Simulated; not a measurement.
**GeCN+ (triplet): trial inputs and their diagnosis**

1 input is run for GeCN+ (triplet) as typed; the log has to tell whether the result can be used and what must change.

Program: an electronic-structure code, Gaussian basis. Level of theory: the settings change from run to run. These are calculated values, not measurements.

22 further runs of the same task are left out: 8 that didn't finish, 14 set aside as unsound or not needed. Runs told in other sessions of the task aren't counted.

**1. The geometry**

The geometry is a PBE0/def2-TZVP stationary point (not a proven minimum) of the parent state, kept for this charge and spin. No spin-orbit coupling is included. The filled d shell of Ge may be among the frozen orbitals whatever the setting's name suggests.

3 atoms, charge 1, spin multiplicity 3.

Atoms are counted from 1 here; the program's logs count them from 0.

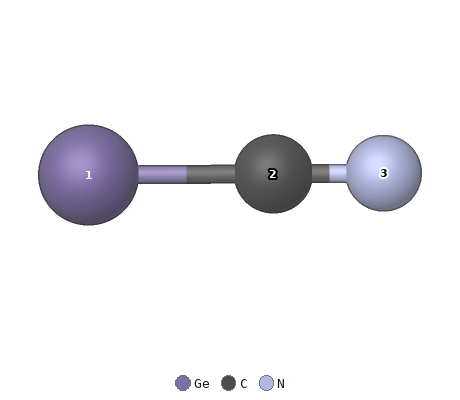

The structure; germanium purple, carbon dark grey, nitrogen light blue; atoms are numbered from 1 in the order of the file.

**2. Try 1**

in.yaml

```yaml
crystal:
  periodic: [false, false, false]
  atoms:
    - {symbol: Ge, position_ang: [0.000000, 0.000000, 1.684600]}
    - {symbol: C, position_ang: [0.000000, 0.000000, -0.262100]}
    - {symbol: N, position_ang: [0.000000, 0.000000, -1.422500]}
basis:
  gaussian: {orbitals: STO-3G}
total_charge: 1
magnetization: {spin_polarized: false, initial_magnetization: 2}
correlation: {method: sc_nevpt2, electrons: outside_noble_gas, active_space: {window: {electrons: 4, orbitals: 4}, places: [1, 2]}}
```

Run with:

```console
dft run in.yaml --threads 1 --pin off --events-out ev --progress --plain --max-ram 2393MiB
```

Output:

```text
Error: invalid value for `correlation.active_space`: name one of window, places and ras
```

It took 0.03 s on 1 thread of Arm Neoverse V2, shared host.

What is wrong: The run was refused. The active space is defined twice. To mend it, keep one definition.

**3. Summary**

```tsv
try	level	ended	cause	time
1	NEVPT2(4,4)/STO-3G	refused	the active space is defined twice	0.03 s
```

1 refused.
